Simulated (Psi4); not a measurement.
# Single-point calculation, with input and output: CH₃Cl₂Si (charge +1)

- system: CH₃Cl₂Si, charge +1
- method: wB97M-V/6-31G*, RKS (Psi4 1.11)

The geometry is that of the parent species in another charge or spin state. The geometry comes from this level: PBE0-D4/def2-TZVP.

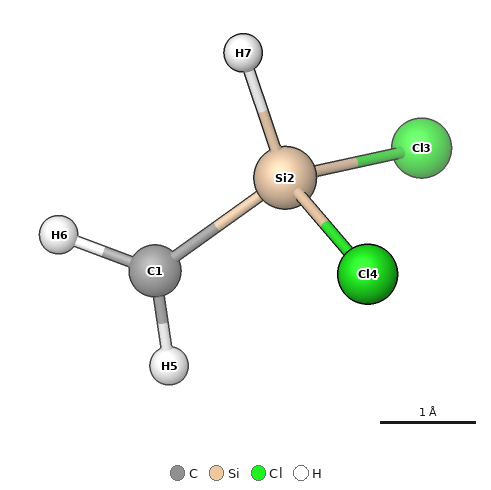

**Figure 1.** The input geometry (ball-and-stick view, seen at a tilt; atoms are numbered from 1 in the order of the input). Bond lengths as drawn: Cl–Si 2.05 Å, C–H 1.08 to 1.09 Å, C–Si 1.82 Å and H–Si 1.48 Å.

### Results in brief

```json
{"quantity": "outcome", "value": "converged"}
{"quantity": "total energy", "value": "−1249.337298 hartree"}
{"quantity": "basis functions", "value": "74"}
{"quantity": "HOMO", "value": "−16.53 eV"}
{"quantity": "LUMO", "value": "−9.93 eV"}
{"quantity": "hardware", "value": "1 thread of Intel Xeon @ 2.50GHz (Skylake/Cascade Lake), 32 GiB of memory available, shared host"}
{"quantity": "wall time", "value": "4.7 min"}
{"quantity": "peak memory", "value": "1.1 GiB"}
```

### The input (calc.inp)
```
memory 2200 MB

molecule m {
  1 1
  C     -0.692700     0.892600     0.197500
  Si     0.466300    -0.499500    -0.003900
  Cl     1.593800    -0.235400    -1.694300
  Cl    -0.574000    -2.252500    -0.209200
  H     -1.447700     1.127200    -0.545500
  H     -0.668800     1.540600     1.067500
  H      1.384500    -0.641000     1.142000
  symmetry c1
  no_reorient
  no_com
}

set globals {
  basis                6-31G*
  puream               true
  e_convergence        1e-09
  d_convergence        1e-08
  scf_type             pk
  dft_radial_points    99
  dft_spherical_points 590
}

energy('wb97m-v')
```

Run as:
```bash
psi4 -i calc.inp -o calc.out -n 1
```

### Log
```
Psi4 1.11 release

   => Loading Basis Set <=

    Name: 6-31G*
    Role: ORBITAL
    Keyword: BASIS

         ---------------------------------------------------------
                                   SCF
                              RKS Reference
                        1 Threads,   2098 MiB Core
         ---------------------------------------------------------

  ==> Geometry <==

    Molecular point group: c1
    Full point group: C1

    Geometry (in Angstrom), charge = 1, multiplicity = 1:

       Center              X                  Y                   Z               Mass
    ------------   -----------------  -----------------  -----------------  -----------------
         C           -0.692700000000     0.892600000000     0.197500000000    12.000000000000
         SI           0.466300000000    -0.499500000000    -0.003900000000    27.976926534650
         CL           1.593800000000    -0.235400000000    -1.694300000000    34.968852682000
         CL          -0.574000000000    -2.252500000000    -0.209200000000    34.968852682000
         H           -1.447700000000     1.127200000000    -0.545500000000     1.007825032230
         H           -0.668800000000     1.540600000000     1.067500000000     1.007825032230
         H            1.384500000000    -0.641000000000     1.142000000000     1.007825032230

  Running in c1 symmetry.

  Rotational constants: A =      0.08179  B =      0.07331  C =      0.04136 [cm^-1]
  Rotational constants: A =   2452.04006  B =   2197.72403  C =   1239.95876 [MHz]
  Nuclear repulsion =  261.789143782980091

  Charge       = 1
  Multiplicity = 1
  Electrons    = 56
  Nalpha       = 28
  Nbeta        = 28

  ==> Algorithm <==

  SCF Algorithm Type is PK.
  DIIS enabled.
  MOM disabled.
  Fractional occupation disabled.
  Guess Type is SAD.
  Energy threshold   = 1.00e-09
  Density threshold  = 1.00e-08
  Integral threshold = 1.00e-12

  ==> Primary Basis <==

  Basis Set: 6-31G*
    Blend: 6-31G*
    Number of shells: 36
    Number of basis functions: 74
    Number of Cartesian functions: 78
    Spherical Harmonics?: true
    Max angular momentum: 2

  ==> DFT Potential <==

   => LibXC <=

    Version 7.1.2

   => Composite Functional: WB97M-V <=

    wB97M-V Hyb-GGA Exchange-Correlation Functional

    Deriv               =              1
    GGA                 =           TRUE
    Meta                =           TRUE

    Exchange Hybrid     =           TRUE
    MP2 Hybrid          =          FALSE

   => Exchange-Correlation Functionals <=

    1.0000   wB97M-V exchange-correlation functional

   => Exact (HF) Exchange <=

    0.8500            HF,LR [omega = 0.3000]
    0.1500               HF

   => LibXC Density Thresholds  <==

    XC_HYB_MGGA_XC_WB97M_V:  1.00E-13

   => VV10 Non-Local Parameters <=

    VV10 B              =     6.0000E+00
    VV10 C              =     1.0000E-02

   => Molecular Quadrature <=

    Radial Scheme          =       TREUTLER
    Pruning Scheme         =           NONE
    Nuclear Scheme         =       TREUTLER

    Blocking Scheme        =         OCTREE
    BS radius alpha        =              1
    Pruning alpha          =              1
    Radial Points          =             99
    Spherical Points       =            590
    Total Points           =         385342
    Total Blocks           =           2814
    Max Points             =            256
    Max Functions          =             71
    Weights Tolerance      =       1.00E-15

  ==> Integral Setup <==

  Using in-core PK algorithm.
   Calculation information:
      Number of atoms:                   7
      Number of AO shells:              36
      Number of primitives:            108
      Number of atomic orbitals:        78
      Number of basis functions:        74

      Integral cutoff                 1.00e-12
      Number of threads:                 1

  Performing in-core PK
  Using 11555100 doubles for integral storage.
  We computed 194879 shell quartets total.
  Whereas there are 222111 unique shell quartets.

  Computing range-separated integrals for PK
  We computed 194879 wK shell quartets total.
  Whereas there are 222111 wK unique shell quartets.

  ==> DiskJK: Disk-Based J/K Matrices <==

    J tasked:                  Yes
    K tasked:                  Yes
    wK tasked:                 Yes
    Omega:               3.000E-01
    Memory [MiB]:              228
    Schwarz Cutoff:          1E-12

  Cached 50.0% of DFT collocation blocks in 0.780 [GiB].

  Minimum eigenvalue in the overlap matrix is 9.5649875049E-03.
  Reciprocal condition number of the overlap matrix is 2.2277446803E-03.
    Using symmetric orthogonalization.

  ==> Pre-Iterations <==

  SCF Guess: Superposition of Atomic Densities via on-the-fly atomic UHF (no occupation information).

   -------------------------
    Irrep   Nso     Nmo
   -------------------------
     A         74      74
   -------------------------
    Total      74      74
   -------------------------

  ==> Iterations <==

                        Total Energy        Delta E     RMS |[F,P]|

   @RKS iter SAD: -1249.26981057169951   -1.24927e+03   0.00000e+00
   @RKS iter   1: -1249.29642261960430   -2.66120e-02   3.06210e-03 DIIS/ADIIS
   @RKS iter   2: -1249.31534131539183   -1.89187e-02   2.48981e-03 DIIS/ADIIS
   @RKS iter   3: -1249.33665338091305   -2.13121e-02   3.70482e-04 DIIS/ADIIS
   @RKS iter   4: -1249.33722268773909   -5.69307e-04   9.58423e-05 DIIS
   @RKS iter   5: -1249.33728272581175   -6.00381e-05   4.05153e-05 DIIS
   @RKS iter   6: -1249.33729509670889   -1.23709e-05   1.19063e-05 DIIS
   @RKS iter   7: -1249.33729751268561   -2.41598e-06   4.01370e-06 DIIS
   @RKS iter   8: -1249.33729789002268   -3.77337e-07   1.51076e-06 DIIS
   @RKS iter   9: -1249.33729796683338   -7.68107e-08   6.96610e-07 DIIS
   @RKS iter  10: -1249.33729798920581   -2.23724e-08   3.06798e-07 DIIS
   @RKS iter  11: -1249.33729799222419   -3.01839e-09   1.12704e-07 DIIS
   @RKS iter  12: -1249.33729799258208   -3.57886e-10   4.21940e-08 DIIS
   @RKS iter  13: -1249.33729799264006   -5.79803e-11   1.85088e-08 DIIS
   @RKS iter  14: -1249.33729799265370   -1.36424e-11   8.48780e-09 DIIS
  Energy and wave function converged.

  ==> Post-Iterations <==

   Electrons on quadrature grid:
      Ntotal   =   55.9999997637 ; deviation = -2.363e-07

    Orbital Energies [Eh]
    ---------------------

    Doubly Occupied:

       1A   -102.066002     2A   -102.065297     3A    -66.694554
       4A    -10.746245     5A     -9.846295     6A     -9.845620
       7A     -7.549840     8A     -7.549136     9A     -7.543828
      10A     -7.543162    11A     -7.542453    12A     -7.541796
      13A     -5.730708    14A     -4.045164    15A     -4.044902
      16A     -4.041902    17A     -1.174749    18A     -1.138810
      19A     -1.114920    20A     -0.878354    21A     -0.853364
      22A     -0.751240    23A     -0.704042    24A     -0.698524
      25A     -0.631756    26A     -0.622956    27A     -0.610006
      28A     -0.607605

    Virtual:

      29A     -0.364858    30A     -0.110681    31A     -0.088188
      32A     -0.082400    33A     -0.042250    34A     -0.008014
      35A      0.013567    36A      0.059364    37A      0.096068
      38A      0.117322    39A      0.152130    40A      0.289008
      41A      0.295198    42A      0.314799    43A      0.324645
      44A      0.347577    45A      0.404070    46A      0.412321
      47A      0.432163    48A      0.432631    49A      0.448427
      50A      0.499262    51A      0.536401    52A      0.577945
      53A      0.607315    54A      0.649978    55A      0.666788
      56A      0.705285    57A      0.728744    58A      0.754282
      59A      0.775812    60A      0.782401    61A      0.788731
      62A      0.792237    63A      0.801141    64A      0.845057
      65A      0.879442    66A      0.908344    67A      1.008322
      68A      1.163464    69A      1.200074    70A      1.402053
      71A      1.538495    72A      1.793092    73A      1.930312
      74A      1.982934

    Final Occupation by Irrep:
              A
    DOCC [    28 ]
    NA   [    28 ]
    NB   [    28 ]

  @RKS Final Energy: -1249.33729799265370

   => Energetics <=

    Nuclear Repulsion Energy =            261.7891437829800907
    One-Electron Energy =               -2233.8643029626082352
    Two-Electron Energy =                 786.5237566175082975
    DFT Exchange-Correlation Energy =     -64.0166377401395721
    Empirical Dispersion Energy =           0.0000000000000000
    VV10 Nonlocal Energy =                  0.2307423096056959
    Total Energy =                      -1249.3372979926537027

Computation Completed

Properties will be evaluated at   0.000000,   0.000000,   0.000000 [a0]

Properties computed using the SCF density matrix

 Multipole Moments:

 ------------------------------------------------------------------------------------
     Multipole            Electronic (a.u.)      Nuclear  (a.u.)        Total (a.u.)
 ------------------------------------------------------------------------------------

 L = 1.  Multiply by 2.5417464519 to convert [e a0] to [Debye]
 Dipole X            :        -36.5678856           35.8605768           -0.7073088
 Dipole Y            :         80.2072018          -79.1887843            1.0184175
 Dipole Z            :         56.1980097          -55.8699419            0.3280678
 Magnitude           :                                                    1.2826100

 ------------------------------------------------------------------------------------

	total time  =        282 seconds =       4.70 minutes

    Psi4 run time: 0:04:42.04
```

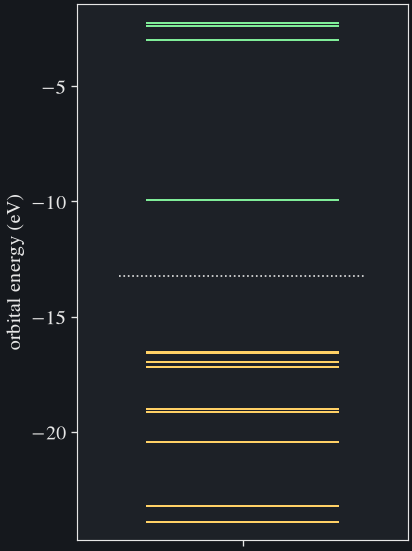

**Figure 2.** Orbital energies near the frontier; the dotted line parts filled from empty levels, and levels within 0.02 eV of each other stand side by side. Highest filled −16.53 eV, lowest empty −9.93 eV, 6.60 eV apart.
